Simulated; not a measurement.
# Molecular dynamics of CH$_{3}$ClOSSi

CH$_{3}$ClOSSi, computed with RKS LDA/STO-3G.

One setting was made poor on purpose. It belongs to a series of runs on one base structure; here: dynamics from the last frame of an earlier run. Figures and captions count atoms from 1; the log counts them from 0 in places.

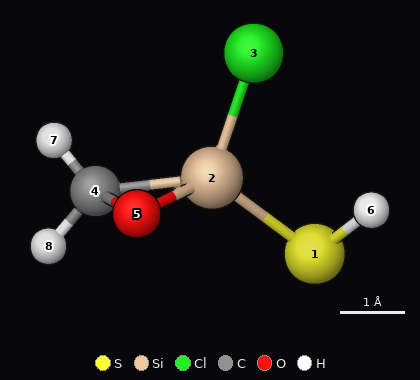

Figure 1. The starting structure (ball-and-stick view, seen at a tilt; atoms are numbered from 1 in the order of the input).

The input
```yaml
crystal:
  periodic: [false, false, false]
  atoms:
    - { symbol: S, position_ang: [-1.289873, 1.460576, 1.328583] }
    - { symbol: Si, position_ang: [0.151829, 0.256998, 0.285882] }
    - { symbol: Cl, position_ang: [2.082841, 0.536133, 1.08922] }
    - { symbol: C, position_ang: [-0.113012, -1.314958, -0.679507] }
    - { symbol: O, position_ang: [0.151719, 0.013037, -1.395081] }
    - { symbol: H, position_ang: [-0.345408, 2.430497, 1.542229] }
    - { symbol: H, position_ang: [0.5525, -2.106841, -0.664273] }
    - { symbol: H, position_ang: [-0.980993, -1.825092, -1.261031] }
basis:
  gaussian: { orbitals: STO-3G }
hamiltonian:
  xc: lda
md:
  timestep: 2.0
  n_steps: 40
  ensemble: nvt_langevin
  temperature: 700.0
  initial_velocities: maxwell_boltzmann
  seed: 770475
  friction: 0.01
```

Hardware: 1 thread of Arm Neoverse V2, 24 GiB of memory available, shared host.

Run as:
```bash
dft run input.yaml --threads 1 --pin off --max-ram 2048MiB --backend cpu --events-out ev --progress --plain --runs-dir out
```

Output
```
Engine: dft, aarch64-unknown-linux-gnu
Functional definition: SPW92
  exchange = slater_x
  correlation = pw_c
530 factors; integrals over basis functions are off by at most 8.5e-6 eV
mean field evaluation 1: about -33838.9867 eV, gradient 3.2e1 eV
mean field evaluation 2: about -33809.1048 eV, gradient 1.1e2 eV
mean field evaluation 4: about -33842.7746 eV, gradient 9.0e0 eV
mean field evaluation 8: about -33842.9543 eV, gradient 2.6e-1 eV
mean field evaluation 16: about -33842.9546 eV, gradient 9.2e-6 eV
mean field -33842.95460835 eV, -1243.7056422783 hartree, gradient 9.2e-6 eV, S^2 0.000000; 0 other end points of the search recorded, 0 dependent functions left out
the calculation of the forces begins
reference -33842.95462796 eV, -1243.7056429989 hartree; 32, 32 occupied and 8, 8 virtual orbitals, 530 factors
md step     0: t =     0.00 fs  T =   612.5 K  F+E_penalty+E_count = -33842.95460835 eV  E_kin = 0.633374 eV  (25 SCF iters)
these checks for a lower state are left out or cut short: starts, cluster_reference, orbital_swaps, neighbouring_geometries, increment
530 factors; integrals over basis functions are off by at most 8.5e-6 eV
mean field -33842.91077580 eV, -1243.7040314619 hartree, gradient 1.4e-5 eV, S^2 0.000000; 0 other end points of the search recorded, 0 dependent functions left out
[... from here on the field's lines of each further geometry are left out, up to the last ...]
md step     1: t =     2.00 fs  T =   571.0 K  F+E_penalty+E_count = -33842.91077580 eV  E_kin = 0.590437 eV  (28 SCF iters)
md step     2: t =     4.00 fs  T =   613.5 K  F+E_penalty+E_count = -33842.88144652 eV  E_kin = 0.634365 eV  (27 SCF iters)
md step     3: t =     6.00 fs  T =   893.9 K  F+E_penalty+E_count = -33843.17781331 eV  E_kin = 0.924403 eV  (26 SCF iters)
md step     4: t =     8.00 fs  T =   794.6 K  F+E_penalty+E_count = -33843.14125514 eV  E_kin = 0.821635 eV  (28 SCF iters)
md step     5: t =    10.00 fs  T =   773.3 K  F+E_penalty+E_count = -33843.07090558 eV  E_kin = 0.799627 eV  (26 SCF iters)
md step     6: t =    12.00 fs  T =   754.7 K  F+E_penalty+E_count = -33843.01509229 eV  E_kin = 0.780381 eV  (27 SCF iters)
md step     7: t =    14.00 fs  T =   691.7 K  F+E_penalty+E_count = -33842.96072281 eV  E_kin = 0.715262 eV  (28 SCF iters)
md step     8: t =    16.00 fs  T =   845.8 K  F+E_penalty+E_count = -33843.16312049 eV  E_kin = 0.874639 eV  (29 SCF iters)
md step     9: t =    18.00 fs  T =   793.9 K  F+E_penalty+E_count = -33842.95551964 eV  E_kin = 0.820952 eV  (28 SCF iters)
md step    10: t =    20.00 fs  T =   772.4 K  F+E_penalty+E_count = -33843.09522771 eV  E_kin = 0.798749 eV  (27 SCF iters)
md step    11: t =    22.00 fs  T =   457.6 K  F+E_penalty+E_count = -33842.72788681 eV  E_kin = 0.473230 eV  (29 SCF iters)
md step    12: t =    24.00 fs  T =   494.4 K  F+E_penalty+E_count = -33842.81811788 eV  E_kin = 0.511198 eV  (28 SCF iters)
md step    13: t =    26.00 fs  T =   561.6 K  F+E_penalty+E_count = -33843.00518828 eV  E_kin = 0.580732 eV  (27 SCF iters)
md step    14: t =    28.00 fs  T =   559.4 K  F+E_penalty+E_count = -33842.79743793 eV  E_kin = 0.578498 eV  (28 SCF iters)
md step    15: t =    30.00 fs  T =   740.5 K  F+E_penalty+E_count = -33843.00521620 eV  E_kin = 0.765778 eV  (27 SCF iters)
md step    16: t =    32.00 fs  T =   457.7 K  F+E_penalty+E_count = -33842.69653293 eV  E_kin = 0.473292 eV  (27 SCF iters)
md step    17: t =    34.00 fs  T =   649.8 K  F+E_penalty+E_count = -33842.93729872 eV  E_kin = 0.671965 eV  (28 SCF iters)
md step    18: t =    36.00 fs  T =   704.8 K  F+E_penalty+E_count = -33843.05898841 eV  E_kin = 0.728808 eV  (24 SCF iters)
md step    19: t =    38.00 fs  T =   715.7 K  F+E_penalty+E_count = -33843.07982031 eV  E_kin = 0.740070 eV  (27 SCF iters)
md step    20: t =    40.00 fs  T =   768.3 K  F+E_penalty+E_count = -33843.22641442 eV  E_kin = 0.794488 eV  (27 SCF iters)
md step    21: t =    42.00 fs  T =   504.1 K  F+E_penalty+E_count = -33842.84646588 eV  E_kin = 0.521285 eV  (28 SCF iters)
md step    22: t =    44.00 fs  T =   662.9 K  F+E_penalty+E_count = -33843.02011207 eV  E_kin = 0.685467 eV  (27 SCF iters)
md step    23: t =    46.00 fs  T =   487.8 K  F+E_penalty+E_count = -33842.77901396 eV  E_kin = 0.504409 eV  (27 SCF iters)
md step    24: t =    48.00 fs  T =   564.0 K  F+E_penalty+E_count = -33842.91009916 eV  E_kin = 0.583227 eV  (28 SCF iters)
md step    25: t =    50.00 fs  T =   690.9 K  F+E_penalty+E_count = -33842.98552778 eV  E_kin = 0.714434 eV  (27 SCF iters)
md step    26: t =    52.00 fs  T =   583.9 K  F+E_penalty+E_count = -33842.83803969 eV  E_kin = 0.603849 eV  (27 SCF iters)
md step    27: t =    54.00 fs  T =   873.4 K  F+E_penalty+E_count = -33843.14734830 eV  E_kin = 0.903183 eV  (28 SCF iters)
md step    28: t =    56.00 fs  T =   768.1 K  F+E_penalty+E_count = -33842.81583868 eV  E_kin = 0.794271 eV  (28 SCF iters)
md step    29: t =    58.00 fs  T =   968.0 K  F+E_penalty+E_count = -33843.28119605 eV  E_kin = 1.001017 eV  (26 SCF iters)
md step    30: t =    60.00 fs  T =   812.7 K  F+E_penalty+E_count = -33843.05428201 eV  E_kin = 0.840397 eV  (27 SCF iters)
md step    31: t =    62.00 fs  T =   813.4 K  F+E_penalty+E_count = -33843.09660892 eV  E_kin = 0.841140 eV  (27 SCF iters)
md step    32: t =    64.00 fs  T =   956.1 K  F+E_penalty+E_count = -33843.24850006 eV  E_kin = 0.988727 eV  (28 SCF iters)
md step    33: t =    66.00 fs  T =   741.7 K  F+E_penalty+E_count = -33842.90131204 eV  E_kin = 0.766944 eV  (28 SCF iters)
md step    34: t =    68.00 fs  T =   774.0 K  F+E_penalty+E_count = -33843.11944235 eV  E_kin = 0.800366 eV  (27 SCF iters)
md step    35: t =    70.00 fs  T =   546.1 K  F+E_penalty+E_count = -33842.83202669 eV  E_kin = 0.564698 eV  (28 SCF iters)
md step    36: t =    72.00 fs  T =   694.2 K  F+E_penalty+E_count = -33843.05768329 eV  E_kin = 0.717874 eV  (26 SCF iters)
md step    37: t =    74.00 fs  T =   655.9 K  F+E_penalty+E_count = -33843.06782814 eV  E_kin = 0.678255 eV  (28 SCF iters)
md step    38: t =    76.00 fs  T =   686.7 K  F+E_penalty+E_count = -33843.13794913 eV  E_kin = 0.710134 eV  (28 SCF iters)
md step    39: t =    78.00 fs  T =   800.4 K  F+E_penalty+E_count = -33843.16950817 eV  E_kin = 0.827640 eV  (27 SCF iters)
the calculation of the forces begins
reference -33843.06980715 eV, -1243.7098757561 hartree; 32, 32 occupied and 8, 8 virtual orbitals, 530 factors
530 factors; integrals over basis functions are off by at most 1.5e-5 eV
mean field -33843.06978751 eV, -1243.7098750345 hartree, gradient 2.0e-5 eV, S^2 0.000000; 1 other end points of the search recorded, 0 dependent functions left out
the calculation of the forces begins
reference -33843.06980715 eV, -1243.7098757561 hartree; 32, 32 occupied and 8, 8 virtual orbitals, 530 factors
md step    40: t =    80.00 fs  T =   718.8 K  F+E_penalty+E_count = -33843.06978751 eV  E_kin = 0.743313 eV  (25 SCF iters)
```

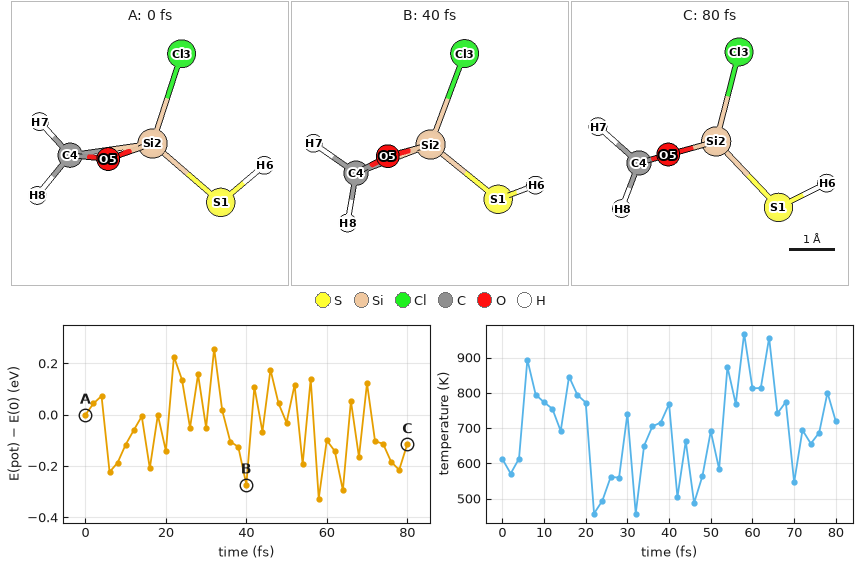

Figure 2. Frames of the molecular dynamics (ball-and-stick, seen on its broad side) above the curves, on which the letters mark them. The trajectory kept here has 41 frames over 80 fs. The temperature starts at 612 K, ranges from 458 to 968 K and averages 718 K over the second half. The potential energy ends 0.115 eV below its first value. After an unweighted best fit of the last frame on the first, the root-mean-square displacement is 0.28 Å, and H8 has moved furthest (0.52 Å).

```
Total energy: -33843.06980715 eV, -1243.7098757561 hartree
Atom 0 at    -1.493262     0.923210     1.485278 Å, force     2.132189     1.451299    -0.818679 eV/Å
Atom 1 at     0.103424     0.105957     0.253585 Å, force    -1.677629     0.231488     0.142067 eV/Å
Atom 2 at     2.072375     0.437383     0.783495 Å, force     0.631395     0.204122     0.505988 eV/Å
Atom 3 at    -0.336917    -1.365873    -0.672268 Å, force     2.415239    -2.625915    -1.819854 eV/Å
Atom 4 at     0.003814    -0.066045    -1.475620 Å, force    -0.976093    -1.047585     1.097320 eV/Å
Atom 5 at    -0.887946     2.228405     1.471016 Å, force    -0.890970    -1.593330     0.116184 eV/Å
Atom 6 at     0.472900    -2.268791    -0.923780 Å, force    -2.207824     2.645828     0.875687 eV/Å
Atom 7 at    -1.374188    -1.809920    -0.753055 Å, force     0.573694     0.734093    -0.098712 eV/Å
Dipole moment:    -0.412857     0.080380     0.175606 e Å
```

Trajectory as extended XYZ (Å, eV, eV/Å), 12 of the 41 frames kept, from step=0 to step=40
```
8
Properties=species:S:1:pos:R:3:forces:R:3 step=0 time_fs=0.0 energy=-33842.95461 temperature=612.5
S    -1.2899    1.4606    1.3286    0.7072  -0.4464  -0.5046
Si    0.1518    0.2570    0.2859   -1.3531  -0.8810   0.4161
Cl    2.0828    0.5361    1.0892    0.0325   0.0615   0.0715
C    -0.1130   -1.3150   -0.6795   -4.0273   2.2016  -1.3243
O     0.1517    0.0130   -1.3951    1.0742  -0.3598  -0.5803
H    -0.3454    2.4305    1.5422   -0.1048  -0.0171   0.0496
H     0.5525   -2.1068   -0.6643    3.5013  -1.7933   0.0348
H    -0.9810   -1.8251   -1.2610    0.1699   1.2344   1.8372
8
Properties=species:S:1:pos:R:3:forces:R:3 step=4 time_fs=8.0 energy=-33843.14126 temperature=794.6
S    -1.2639    1.4404    1.3439    0.0399  -1.6833  -0.7269
Si    0.1802    0.2175    0.2469   -1.4461   0.1415   3.2985
Cl    2.0783    0.5814    1.0839    0.1631  -0.0781  -0.0472
C    -0.1905   -1.3381   -0.7091   -3.5926   3.7496   1.0702
O     0.1651   -0.0244   -1.3653    0.3380   0.0072  -3.5482
H    -0.5344    2.5613    1.3208    0.7299   0.6855  -0.1155
H     0.5496   -2.0459   -0.7621    2.5684  -2.8802  -0.4588
H    -1.2458   -1.6634   -0.9911    1.1995   0.0578   0.5278
8
Properties=species:S:1:pos:R:3:forces:R:3 step=7 time_fs=14.0 energy=-33842.96072 temperature=691.7
S    -1.2465    1.4065    1.3568    1.0563   0.1811  -0.8996
Si    0.1902    0.1736    0.2629   -1.0040   0.7416   1.2734
Cl    2.0761    0.6081    1.0816    0.2445  -0.2221  -0.1023
C    -0.2784   -1.3135   -0.7259    5.3321  -0.1486   1.3220
O     0.1840   -0.0574   -1.4150   -0.7522   0.8272  -1.2651
H    -0.5866    2.6372    1.1575   -0.3581  -1.1765   0.0601
H     0.6499   -2.0737   -0.8582   -3.2163   0.8353   0.4259
H    -1.3210   -1.5566   -0.6869   -1.3022  -1.0380  -0.8143
8
Properties=species:S:1:pos:R:3:forces:R:3 step=11 time_fs=22.0 energy=-33842.72789 temperature=457.6
S    -1.2290    1.3571    1.3652    0.6576  -0.6465  -0.8260
Si    0.2009    0.1290    0.2996   -0.5962   1.1299  -1.1921
Cl    2.0829    0.6105    1.0724    0.3546  -0.2758  -0.0811
C    -0.3292   -1.2528   -0.7107    0.8407  -5.2094  -0.1720
O     0.1876   -0.0804   -1.5183   -0.9657  -0.1129   2.4346
H    -0.5933    2.5005    0.9681   -0.0150   0.0571   0.1059
H     0.2170   -2.3848   -0.8834   -0.8522   3.7847   0.5581
H    -1.4165   -1.6069   -0.6182    0.5762   1.2729  -0.8273
8
Properties=species:S:1:pos:R:3:forces:R:3 step=15 time_fs=30.0 energy=-33843.00522 temperature=740.5
S    -1.2166    1.3001    1.3687    0.2542  -0.9552  -0.4708
Si    0.2087    0.1175    0.3022   -0.6542   0.6211  -1.5485
Cl    2.1015    0.6040    1.0537    0.3389  -0.3025  -0.0297
C    -0.3673   -1.2719   -0.6822   -1.8908  -1.8550  -1.7289
O     0.1636   -0.0981   -1.5009    0.5302   0.1180   2.5743
H    -0.5600    2.3854    0.9266    0.1811   0.8813   0.0049
H     0.0784   -2.3598   -0.8589   -0.6822   2.4177   0.4032
H    -1.5316   -1.2394   -0.8849    1.9229  -0.9254   0.7955
8
Properties=species:S:1:pos:R:3:forces:R:3 step=18 time_fs=36.0 energy=-33843.05899 temperature=704.8
S    -1.2073    1.2403    1.3777    0.3324   0.7486  -0.5508
Si    0.1814    0.1133    0.2785    0.4306   0.4177  -0.0496
Cl    2.1218    0.6001    1.0368   -0.3068  -0.4429  -0.2430
C    -0.4107   -1.2905   -0.6932   -0.5736   4.0632   0.5911
O     0.1621   -0.0974   -1.4359    0.9233   0.7269   0.3045
H    -0.6160    2.4219    0.9322   -0.4134  -0.5258   0.4355
H     0.0831   -2.1776   -0.8101    1.6089  -3.5483  -0.5632
H    -1.4406   -1.1797   -0.9396   -2.0014  -1.4393   0.0755
8
Properties=species:S:1:pos:R:3:forces:R:3 step=22 time_fs=44.0 energy=-33843.02011 temperature=662.9
S    -1.2059    1.1704    1.3964   -0.7032   0.7672   0.2162
Si    0.1369    0.1101    0.2526    1.5101   0.7237   3.1965
Cl    2.1443    0.5702    1.0104   -1.0479  -0.5208  -0.4585
C    -0.4717   -1.2691   -0.7036    2.1289  -3.9726   0.3737
O     0.1883   -0.0838   -1.3761   -0.7914  -0.3972  -3.0927
H    -0.7657    2.4131    1.0105    0.0518  -0.1777   0.1363
H     0.1591   -2.2867   -0.7478   -0.9558   2.4826  -0.0138
H    -1.5109   -1.6212   -0.8813   -0.1927   1.0948  -0.3577
8
Properties=species:S:1:pos:R:3:forces:R:3 step=25 time_fs=50.0 energy=-33842.98553 temperature=690.9
S    -1.2300    1.1222    1.4123   -1.2553   0.8222   0.7256
Si    0.1133    0.1151    0.2619    1.7007   0.3386   1.1482
Cl    2.1514    0.5402    0.9789   -1.1476  -0.4703  -0.3369
C    -0.4981   -1.2966   -0.6857    4.2144  -1.9233  -0.1094
O     0.2005   -0.0768   -1.4004   -1.4475  -1.1242  -1.0110
H    -0.9068    2.4123    1.0849    0.2738  -0.1438  -0.0301
H     0.2825   -2.2102   -0.6864   -2.0796   1.8944  -0.1769
H    -1.5054   -1.6595   -0.9500   -0.2590   0.6065  -0.2094
8
Properties=species:S:1:pos:R:3:forces:R:3 step=29 time_fs=58.0 energy=-33843.28120 temperature=968.0
S    -1.3067    1.0717    1.4414   -0.4353   1.3175   0.2127
Si    0.1091    0.1257    0.2821    1.0219  -0.1983  -1.6151
Cl    2.1289    0.5014    0.9230   -0.6367  -0.2714   0.0055
C    -0.4382   -1.3232   -0.6715    2.6616   0.8298  -0.5011
O     0.1746   -0.1031   -1.4678   -0.6070  -0.8811   2.0010
H    -0.9365    2.4009    1.1969   -0.0326  -0.9582   0.1163
H     0.1402   -2.2812   -0.6983   -0.0597   0.5747  -0.1394
H    -1.4368   -1.4599   -1.0111   -1.9122  -0.4130  -0.0798
8
Properties=species:S:1:pos:R:3:forces:R:3 step=33 time_fs=66.0 energy=-33842.90131 temperature=741.7
S    -1.4031    1.0275    1.4782    0.9061  -0.3282  -0.7589
Si    0.1236    0.1283    0.2733   -0.6154  -0.5289  -0.8458
Cl    2.1007    0.4765    0.8652    0.0882  -0.0172   0.2473
C    -0.3474   -1.3168   -0.7180   -5.2853   5.1138   1.7461
O     0.1072   -0.1524   -1.4713    0.6943   1.7605   0.0346
H    -0.8418    2.2460    1.2601   -0.1041   0.4183   0.1718
H     0.0653   -2.2000   -0.7989    3.5904  -6.0352  -0.7718
H    -1.4741   -1.4134   -0.8270    0.7259  -0.3831   0.1768
8
Properties=species:S:1:pos:R:3:forces:R:3 step=36 time_fs=72.0 energy=-33843.05768 temperature=694.2
S    -1.4625    0.9872    1.4867    1.9444   0.5228  -1.1583
Si    0.1250    0.1291    0.2694   -1.3315  -0.7499  -0.7004
Cl    2.0867    0.4618    0.8298    0.5175   0.1502   0.3837
C    -0.3391   -1.3263   -0.7310   -0.3984  -2.8475   1.5108
O     0.0651   -0.1395   -1.4793   -0.1971   1.5396   0.0734
H    -0.8064    2.2102    1.3339   -0.7114  -0.4413   0.3692
H     0.3182   -2.3101   -0.8920   -1.5945   2.1179   0.3154
H    -1.4918   -1.5063   -0.6385    1.7709  -0.2919  -0.7939
8
Properties=species:S:1:pos:R:3:forces:R:3 step=40 time_fs=80.0 energy=-33843.06979 temperature=718.8
S    -1.4933    0.9232    1.4853    2.1322   1.4513  -0.8187
Si    0.1034    0.1060    0.2536   -1.6776   0.2315   0.1421
Cl    2.0724    0.4374    0.7835    0.6314   0.2041   0.5060
C    -0.3369   -1.3659   -0.6723    2.4152  -2.6259  -1.8199
O     0.0038   -0.0660   -1.4756   -0.9761  -1.0476   1.0973
H    -0.8879    2.2284    1.4710   -0.8910  -1.5933   0.1162
H     0.4729   -2.2688   -0.9238   -2.2078   2.6458   0.8757
H    -1.3742   -1.8099   -0.7531    0.5737   0.7341  -0.0987
```

Key numbers

```json
{"quantity": "outcome", "value": "finished"}
{"quantity": "mean temperature over the second half", "value": "718 K"}
{"quantity": "trajectory", "value": "40 steps, 80 fs"}
{"quantity": "ensemble", "value": "nvt_langevin"}
{"quantity": "temperature in the input", "value": "700.0 K"}
{"quantity": "time step", "value": "2.0 fs"}
{"quantity": "potential energy (last step)", "value": "−33843.0698 eV"}
{"quantity": "mean-field energy (last step)", "value": "−33843.0698 eV"}
{"quantity": "largest force (length of the vector) (last step)", "value": "4.005 eV/Å"}
{"quantity": "wall time", "value": "50 s"}
{"quantity": "peak memory", "value": "0.086 GiB"}
```

Notes

A deliberately poor setting: time step. So short a trajectory is not equilibrated. The logged temperature at the start can lie below the typed one, since it is counted over all degrees of freedom.
